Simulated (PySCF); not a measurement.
# Geometry relaxation, with input and output: BHO

BHO, computed with RKS PBE0-D4/def2-TZVP, density fitting (PySCF 2.14.0).

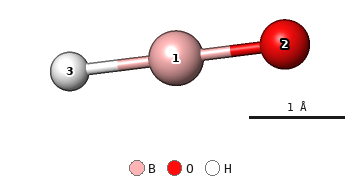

The starting structure (ball-and-stick view, seen at a tilt; atoms are numbered from 1 in the order of the input). Bond lengths as drawn: B–H 1.17 Å and B–O 1.20 Å.

## Input file
```python
import json, numpy as np
from pyscf import gto, scf, dft, mp, cc
EV, BOHR = 27.211386245988, 0.529177210903
mol = gto.M(atom="""
B -0.620823 0.272083 1.197936
O -0.012977 -0.003079 0.202497
H -1.213082 0.541772 2.172270
""", basis="def2-tzvp", charge=0, spin=0, max_memory=7225, verbose=0)
def mean_field(mol, dm=None):
    mf = dft.RKS(mol, xc="pbe0").density_fit()
    mf.conv_tol = 1e-9; mf.grids.level = 4
    mf.kernel(dm0=dm)
    if not mf.converged: mf = mf.newton().run(mf.mo_coeff, mf.mo_occ)
    assert mf.converged
    return mf
def d4(mol):
    from pyscf.dispersion.dftd4 import DFTD4Dispersion
    real = gto.M(atom=[(mol.atom_pure_symbol(i), mol.atom_coord(i)) for i in range(3)], unit='B', charge=mol.charge, spin=None, basis='def2-svp', verbose=0)
    r = DFTD4Dispersion(real, xc="pbe0", atm=True).get_dispersion(grad=True); return r["energy"], r["gradient"]
def energy_and_gradient(mol, dm=None):
    mf = mean_field(mol, dm); e, g = d4(mol)
    return mf, (mf.e_tot + e) * EV, (mf.nuc_grad_method().kernel()[:3] + g) * EV / BOHR
out = {}
# rational-function steps on a BFGS-updated Hessian; the first Hessian (eV/A^2) comes from GFN2-xTB
H = np.load("h0.npy"); x = mol.atom_coords(unit="A").ravel(); dm = old = None; trust = 0.2; steps = []
for it in range(90):
    mol.set_geom_(x.reshape(-1, 3), unit="A"); mf, e, g = energy_and_gradient(mol, dm); g = g.ravel(); dm = mf.make_rdm1()
    print(f"relax step {it + 1}: E = {e:.6f} eV, largest force component {abs(g).max():.4f} eV/A", flush=True); steps.append([e, x.reshape(-1, 3).tolist(), (-g).reshape(-1, 3).tolist()])
    if abs(g).max() < 0.008: out['converged'] = True; break
    if old is not None:
        s, z = x - old[0], g - old[1]
        if s @ z > 1e-8: H = H + np.outer(z, z) / (s @ z) - np.outer(H @ s, H @ s) / (s @ H @ s)
        trust = max(0.03, trust / 2) if e > old[2] + 1e-4 else min(0.35, trust * 1.3)
    w, V = np.linalg.eigh(H); w = np.maximum(abs(w), 0.08); f = V.T @ g; M = np.diag(np.append(w, 0.0)); M[-1, :-1] = M[:-1, -1] = f
    dx = V @ (-f / (w - np.linalg.eigvalsh(M)[0])); big = np.linalg.norm(dx.reshape(-1, 3), axis=1).max(); dx *= min(1, trust / big)
    old = (x, g, e); x = x + dx
out.update(energy=e, forces=steps[-1][2], positions=steps[-1][1], steps=steps)
out['s2'] = mf.spin_square()[0]; out['nelec'] = mol.nelec
print(f"Total energy {out['energy']:.6f} eV, <S^2> {out['s2']:.4f}")
json.dump(out, open("out.json", "w"), default=float)
```

Run on 4 threads of Arm Neoverse V2, 23 GiB of memory available, shared host.

Launch command:
```bash
OMP_NUM_THREADS=4 python run.py
```

## Output
```
relax step 1: E = -2738.262713 eV, largest force component 0.0505 eV/A
relax step 2: E = -2738.262738 eV, largest force component 0.0067 eV/A
Total energy -2738.262738 eV, <S^2> 0.0000
```

## Trajectory as extended XYZ (Å, eV, eV/Å), 2 frames, from step=1 to step=2
```
3
Properties=species:S:1:pos:R:3:forces:R:3 step=1 energy=-2738.26271
B    -0.6208    0.2721    1.1979    0.0392  -0.0129  -0.0505
O    -0.0130   -0.0031    0.2025   -0.0224   0.0072   0.0294
H    -1.2131    0.5418    2.1723   -0.0171   0.0053   0.0212
3
Properties=species:S:1:pos:R:3:forces:R:3 step=2 energy=-2738.26274
B    -0.6212    0.2706    1.1978   -0.0039   0.0018   0.0067
O    -0.0144   -0.0050    0.2023    0.0005  -0.0008  -0.0014
H    -1.2153    0.5403    2.1725    0.0031  -0.0015  -0.0053
```

## Key numbers

| quantity | value |
| --- | --- |
| outcome | converged |
| total energy | −2738.2627 eV |
| largest force (length of the vector) at the end | 0.008 eV/Å |
| wall time | 2.3 s (CPU time 6.1 s) |
| peak memory | 0.66 GiB |
